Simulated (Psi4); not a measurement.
## Geometry relaxation of CH₇BSi (part 1 of 3)

CH₇BSi, computed with PBE0/def2-TZVP, RKS, dispersion D4 (Psi4 1.11).

The geometry comes from this level: PBE0-D4/def2-TZVP.

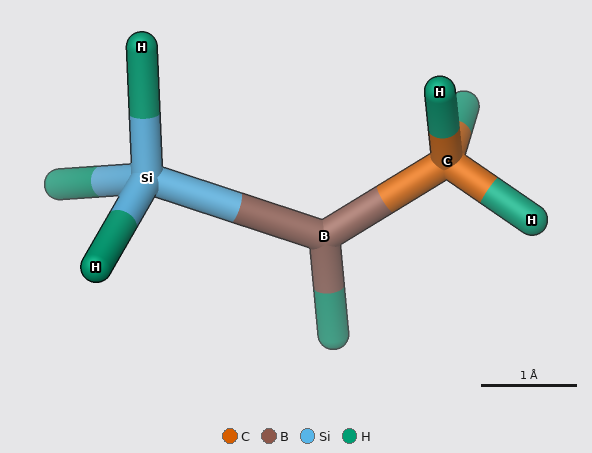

**Figure 1.** The starting structure (stick view, seen at a tilt).

**Input (input.in)**
```
memory 1.6 GB

molecule system {
  C     -1.087900     0.975000    -0.576900
  B      0.112000     0.000300    -0.689900
  Si     1.014100    -0.883100     0.884800
  H     -1.958400     0.307500    -0.716200
  H     -1.157900     1.712200    -1.380000
  H     -1.228600     1.454100     0.393400
  H      0.516800    -0.288200    -1.783700
  H      1.154200    -2.354100     0.685500
  H      0.324900    -0.654200     2.186700
  H      2.393700    -0.320800     0.999300
}

set globals {
  geom_maxiter 60
}

opt('pbe0-d4/def2-TZVP')
print_variables()
```

Machine: 1 thread of Intel Xeon @ 2.50GHz (Skylake/Cascade Lake), 160 GiB of memory available, shared host.

Command:
```bash
psi4 -i input.in -o input.out -n 1
```

**Log**
```
Psi4 1.11 release

gradient() will perform analytic gradient computation.

   => Loading Basis Set <=

    Name: DEF2-TZVP
    Role: ORBITAL
    Keyword: BASIS

   => PBE0-D4(BJ,EEQ)ATM: Empirical Dispersion <=

        a1 =       0.400856
        a2 =       5.029288
       alp =      16.000000
        s6 =       1.000000
        s8 =       1.200655
        s9 =       1.000000
        ga =       3.000000
        gc =       2.000000
        wf =       6.000000

         ---------------------------------------------------------
                                   SCF
                              RKS Reference
                        1 Threads,   1525 MiB Core
         ---------------------------------------------------------

  ==> Geometry <==

    Molecular point group: c1
    Full point group: C1

    Geometry (in Angstrom), charge = 0, multiplicity = 1:

       Center              X                  Y                   Z               Mass
    ------------   -----------------  -----------------  -----------------  -----------------
         C           -1.373813253429     1.201525082448    -0.759940887719    12.000000000000
         B           -0.173913253429     0.226825082448    -0.872940887719    11.009305360000
         SI           0.728186746571    -0.656574917552     0.701759112281    27.976926534650
         H           -2.244313253429     0.534025082448    -0.899240887719     1.007825032230
         H           -1.443813253429     1.938725082448    -1.563040887719     1.007825032230
         H           -1.514513253429     1.680625082448     0.210359112281     1.007825032230
         H            0.230886746571    -0.061674917552    -1.966740887719     1.007825032230
         H            0.868286746571    -2.127574917552     0.502459112281     1.007825032230
         H            0.038986746571    -0.427674917552     2.003659112281     1.007825032230
         H            2.107786746571    -0.094274917552     0.816259112281     1.007825032230

  Running in c1 symmetry.

  Rotational constants: A =      0.95029  B =      0.13796  C =      0.12858 [cm^-1]
  Rotational constants: A =  28488.96680  B =   4136.04444  C =   3854.61331 [MHz]
  Nuclear repulsion =   91.061328894876311

  Charge       = 0
  Multiplicity = 1
  Electrons    = 32
  Nalpha       = 16
  Nbeta        = 16

  ==> Algorithm <==

  SCF Algorithm Type is DF.
  DIIS enabled.
  MOM disabled.
  Fractional occupation disabled.
  Guess Type is SAD.
  Energy threshold   = 1.00e-08
  Density threshold  = 1.00e-08
  Integral threshold = 1.00e-12

  ==> Primary Basis <==

  Basis Set: DEF2-TZVP
    Blend: DEF2-TZVP
    Number of shells: 63
    Number of basis functions: 141
    Number of Cartesian functions: 156
    Spherical Harmonics?: true
    Max angular momentum: 3

  ==> DFT Potential <==

   => LibXC <=

    Version 7.1.2

   => Composite Functional: PBE0-D4BJEEQATM <=

    PBE0-d4bjeeqatm Hyb-GGA Exchange-Correlation Functional

    Deriv               =              1
    GGA                 =           TRUE
    Meta                =          FALSE

    Exchange Hybrid     =           TRUE
    MP2 Hybrid          =          FALSE

   => Exchange Functionals <=

    0.7500   Perdew, Burke & Ernzerhof

   => Exact (HF) Exchange <=

    0.2500               HF

   => Correlation Functionals <=

    1.0000   Perdew, Burke & Ernzerhof

   => LibXC Density Thresholds  <==

    XC_HYB_GGA_XC_PBEH:  1.00E-15

   => Molecular Quadrature <=

    Radial Scheme          =       TREUTLER
    Pruning Scheme         =           NONE
    Nuclear Scheme         =       TREUTLER

    Blocking Scheme        =         OCTREE
    BS radius alpha        =              1
    Pruning alpha          =              1
    Radial Points          =             75
    Spherical Points       =            302
    Total Points           =         216586
    Total Blocks           =           1667
    Max Points             =            256
    Max Functions          =            139
    Weights Tolerance      =       1.00E-15

   => Loading Basis Set <=

    Name: (DEF2-TZVP AUX)
    Role: JKFIT
    Keyword: DF_BASIS_SCF

  ==> Integral Setup <==

  DFHelper Memory: AOs need 0.064 GiB; user supplied 0.407 GiB.
  SCF_SUBTYPE=INCORE selected. In-core MEM_DF algorithm will be used.
  Using in-core AOs.

  ==> MemDFJK: Density-Fitted J/K Matrices <==

    J tasked:                   Yes
    K tasked:                   Yes
    wK tasked:                   No
    Memory [MiB]:               416
    Algorithm:                 Core
    Schwarz Cutoff:           1E-12
    Mask sparsity (%):       2.0019
    Fitting Condition:        1E-10

   => Auxiliary Basis Set <=

  Basis Set: (DEF2-TZVP AUX)
    Blend: DEF2-UNIVERSAL-JKFIT
    Number of shells: 130
    Number of basis functions: 404
    Number of Cartesian functions: 473
    Spherical Harmonics?: true
    Max angular momentum: 4

  Cached 100.0% of DFT collocation blocks in 0.711 [GiB].

  Minimum eigenvalue in the overlap matrix is 7.4011056308E-04.
  Reciprocal condition number of the overlap matrix is 9.4958453118E-05.
    Using symmetric orthogonalization.

  ==> Pre-Iterations <==

  SCF Guess: Superposition of Atomic Densities via on-the-fly atomic UHF (no occupation information).

   -------------------------
    Irrep   Nso     Nmo
   -------------------------
     A        141     141
   -------------------------
    Total     141     141
   -------------------------

  ==> Iterations <==

                           Total Energy        Delta E     RMS |[F,P]|

   @DF-RKS iter SAD:  -355.70671388501461   -3.55707e+02   0.00000e+00
   @DF-RKS iter   1:  -356.15807505575145   -4.51361e-01   5.39598e-03 ADIIS/DIIS
   @DF-RKS iter   2:  -356.10690375700386    5.11713e-02   5.37743e-03 ADIIS/DIIS
   @DF-RKS iter   3:  -356.44247029164586   -3.35567e-01   5.17384e-04 ADIIS/DIIS
   @DF-RKS iter   4:  -356.44526989180076   -2.79960e-03   1.51425e-04 ADIIS/DIIS
   @DF-RKS iter   5:  -356.44545852076612   -1.88629e-04   1.35467e-05 DIIS
   @DF-RKS iter   6:  -356.44546047882949   -1.95806e-06   3.87666e-06 DIIS
   @DF-RKS iter   7:  -356.44546066154493   -1.82715e-07   1.18254e-06 DIIS
   @DF-RKS iter   8:  -356.44546067956179   -1.80169e-08   2.64285e-07 DIIS
   @DF-RKS iter   9:  -356.44546068043866   -8.76867e-10   5.62220e-08 DIIS
   @DF-RKS iter  10:  -356.44546068048550   -4.68390e-11   9.55180e-09 DIIS
  Energy and wave function converged.

  ==> Post-Iterations <==

   Electrons on quadrature grid:
      Ntotal   =   32.0000115983 ; deviation = 1.160e-05

    Orbital Energies [Eh]
    ---------------------

    Doubly Occupied:

       1A    -66.220380     2A    -10.207907     3A     -6.793108
       4A     -5.304942     5A     -3.638669     6A     -3.638486
       7A     -3.637382     8A     -0.733075     9A     -0.558278
      10A     -0.475715    11A     -0.429853    12A     -0.420507
      13A     -0.364081    14A     -0.351739    15A     -0.336341
      16A     -0.290843

    Virtual:

      17A     -0.066904    18A      0.028256    19A      0.055187
      20A      0.060923    21A      0.064902    22A      0.075729
      23A      0.093474    24A      0.099098    25A      0.139791
      26A      0.154091    27A      0.164537    28A      0.177747
      29A      0.185245    30A      0.189062    31A      0.221589
      32A      0.237105    33A      0.238368    34A      0.246866
      35A      0.255032    36A      0.307808    37A      0.316946
      38A      0.337891    39A      0.354222    40A      0.383081
      41A      0.403429    42A      0.418768    43A      0.452533
      44A      0.458458    45A      0.465469    46A      0.469897
      47A      0.527006    48A      0.551652    49A      0.572135
      50A      0.593524    51A      0.633417    52A      0.666209
      53A      0.678730    54A      0.734812    55A      0.778533
      56A      0.803102    57A      0.868959    58A      0.905534
      59A      0.921220    60A      0.933532    61A      0.950186
      62A      0.983198    63A      1.001271    64A      1.025520
      65A      1.039786    66A      1.063249    67A      1.089403
      68A      1.095538    69A      1.111517    70A      1.125383
      71A      1.166417    72A      1.184047    73A      1.277214
      74A      1.327175    75A      1.375715    76A      1.391680
      77A      1.406822    78A      1.451290    79A      1.500094
      80A      1.536506    81A      1.600362    82A      1.626099
      83A      1.641322    84A      1.670901    85A      1.700967
      86A      1.772460    87A      1.807856    88A      1.818404
      89A      1.859259    90A      1.895874    91A      1.922748
      92A      1.938042    93A      1.951132    94A      1.982229
      95A      2.002839    96A      2.036393    97A      2.055063
      98A      2.071363    99A      2.093965   100A      2.124357
     101A      2.161960   102A      2.198266   103A      2.230714
     104A      2.291302   105A      2.318095   106A      2.376275
     107A      2.385378   108A      2.394447   109A      2.414485
     110A      2.446467   111A      2.490456   112A      2.499060
     113A      2.590688   114A      2.632914   115A      2.647896
     116A      2.722145   117A      2.832149   118A      2.839260
     119A      2.884754   120A      2.907889   121A      2.958264
     122A      3.012921   123A      3.195350   124A      3.209299
     125A      3.236576   126A      3.354775   127A      3.586049
     128A      3.617433   129A      3.642700   130A      3.679389
     131A      3.721372   132A      3.820897   133A      4.282245
     134A      4.313960   135A      4.423987   136A      6.222564
     137A      6.251500   138A      6.464381   139A     11.040231
     140A     14.549817   141A     22.377254

    Final Occupation by Irrep:
              A
    DOCC [    16 ]
    NA   [    16 ]
    NB   [    16 ]

  @DF-RKS Final Energy:  -356.44546068048550

   => Energetics <=

    Nuclear Repulsion Energy =             91.0613288948763113
    One-Electron Energy =                -670.5741686106139241
    Two-Electron Energy =                 247.8767393948711515
    DFT Exchange-Correlation Energy =     -24.8046899073486813
    Empirical Dispersion Energy =          -0.0046704522702957
    VV10 Nonlocal Energy =                  0.0000000000000000
    Total Energy =                       -356.4454606804854961

Computation Completed

Properties will be evaluated at   0.000000,   0.000000,   0.000000 [a0]

Properties computed using the SCF density matrix

 Multipole Moments:

 ------------------------------------------------------------------------------------
     Multipole            Electronic (a.u.)      Nuclear  (a.u.)        Total (a.u.)
 ------------------------------------------------------------------------------------

 L = 1.  Multiply by 2.5417464519 to convert [e a0] to [Debye]
 Dipole X            :          1.2809440           -1.6526111           -0.3716670
 Dipole Y            :         -0.8804817            1.1213685            0.2408868
 Dipole Z            :         -0.1981149            0.0075430           -0.1905719
 Magnitude           :                                                    0.4821623

 ------------------------------------------------------------------------------------

	total time  =         16 seconds =       0.27 minutes

         ------------------------------------------------------------
                                   SCF GRAD
         ------------------------------------------------------------

  ==> Geometry <==

    Molecular point group: c1
    Full point group: C1

    Geometry (in Angstrom), charge = 0, multiplicity = 1:

       Center              X                  Y                   Z               Mass
    ------------   -----------------  -----------------  -----------------  -----------------
         C           -1.373813253429     1.201525082448    -0.759940887719    12.000000000000
         B           -0.173913253429     0.226825082448    -0.872940887719    11.009305360000
         SI           0.728186746571    -0.656574917552     0.701759112281    27.976926534650
         H           -2.244313253429     0.534025082448    -0.899240887719     1.007825032230
         H           -1.443813253429     1.938725082448    -1.563040887719     1.007825032230
         H           -1.514513253429     1.680625082448     0.210359112281     1.007825032230
         H            0.230886746571    -0.061674917552    -1.966740887719     1.007825032230
         H            0.868286746571    -2.127574917552     0.502459112281     1.007825032230
         H            0.038986746571    -0.427674917552     2.003659112281     1.007825032230
         H            2.107786746571    -0.094274917552     0.816259112281     1.007825032230

  Nuclear repulsion =   91.061328894876311

  ==> Basis Set <==

  Basis Set: DEF2-TZVP
    Blend: DEF2-TZVP
    Number of shells: 63
    Number of basis functions: 141
    Number of Cartesian functions: 156
    Spherical Harmonics?: true
    Max angular momentum: 3

  ==> DFJKGrad: Density-Fitted SCF Gradients <==

    Gradient:                    1
    J tasked:                  Yes
    K tasked:                  Yes
    wK tasked:                  No
    Integrals threads:           1
    Memory [MiB]:             1144
    Schwarz Cutoff:          1E-12
    Fitting Condition:       1E-10

   => Auxiliary Basis Set <=

  Basis Set: (DEF2-TZVP AUX)
    Blend: DEF2-UNIVERSAL-JKFIT
    Number of shells: 130
    Number of basis functions: 404
    Number of Cartesian functions: 473
    Spherical Harmonics?: true
    Max angular momentum: 4

  ==> DFT Potential <==

   => LibXC <=

    Version 7.1.2

   => Composite Functional: PBE0-D4BJEEQATM <=

    PBE0-d4bjeeqatm Hyb-GGA Exchange-Correlation Functional

    Deriv               =              1
    GGA                 =           TRUE
    Meta                =          FALSE

    Exchange Hybrid     =           TRUE
    MP2 Hybrid          =          FALSE

   => Exchange Functionals <=

    0.7500   Perdew, Burke & Ernzerhof

   => Exact (HF) Exchange <=

    0.2500               HF

   => Correlation Functionals <=

    1.0000   Perdew, Burke & Ernzerhof

   => LibXC Density Thresholds  <==

    XC_HYB_GGA_XC_PBEH:  1.00E-15

   => Molecular Quadrature <=

    Radial Scheme          =       TREUTLER
    Pruning Scheme         =           NONE
    Nuclear Scheme         =       TREUTLER

    Blocking Scheme        =         OCTREE
    BS radius alpha        =              1
    Pruning alpha          =              1
    Radial Points          =             75
    Spherical Points       =            302
    Total Points           =         216586
    Total Blocks           =           1667
    Max Points             =            256
    Max Functions          =            139
    Weights Tolerance      =       1.00E-15

  -Total Gradient:
     Atom            X                  Y                   Z
    ------   -----------------  -----------------  -----------------
       1       -0.000062610887     0.000070333893    -0.000046857893
       2        0.000009530509    -0.000127271546     0.000117263681
       3        0.000025215690    -0.000012341594    -0.000008630559
       4        0.000033235070    -0.000007410860    -0.000010659797
       5       -0.000039827947     0.000023640195     0.000013378041
       6        0.000027223914    -0.000002523405     0.000005693155
       7        0.000034032259     0.000007464443    -0.000013023503
       8       -0.000032308276     0.000012915338    -0.000031482654
       9       -0.000019879508     0.000018179663    -0.000007488304
      10        0.000015196212     0.000024880158    -0.000011242937

	total time  =          5 seconds =       0.08 minutes

    			-----------------------------------------

    			 OPTKING 3.0: for geometry optimizations

    			        with contributions from

    			-----------------------------------------

	                            ===> Fragment 1 <==

	 Z (Atomic Numbers)          Masses                          Geom
	       6.000000            12.000000         -2.59613080  2.27055334 -1.43608015
	       5.000000            11.009305         -0.32864842  0.42863728 -1.64961920
	      14.000000            27.976927          1.37607352 -1.24074678  1.32613253
	       1.000000             1.007825         -4.24113739  1.00916115 -1.69931900
	       1.000000             1.007825         -2.72841163  3.66365944 -2.95371920
	       1.000000             1.007825         -2.86201526  3.17592113  0.39752111
	       1.000000             1.007825          0.43631272 -0.11654870 -3.71660164
	       1.000000             1.007825          1.64082415 -4.02053391  0.94951011
	       1.000000             1.007825          0.07367427 -0.80818846  3.78636697
	       1.000000             1.007825          3.98313968 -0.17815377  1.54250617
```

Cost: the Psi4 run behind this (10 atoms in its input) took 38 s (wall time) on one thread of Intel Xeon Platinum 8259CL (Skylake/Cascade Lake). The machine was shared with other jobs, which can slow a run.
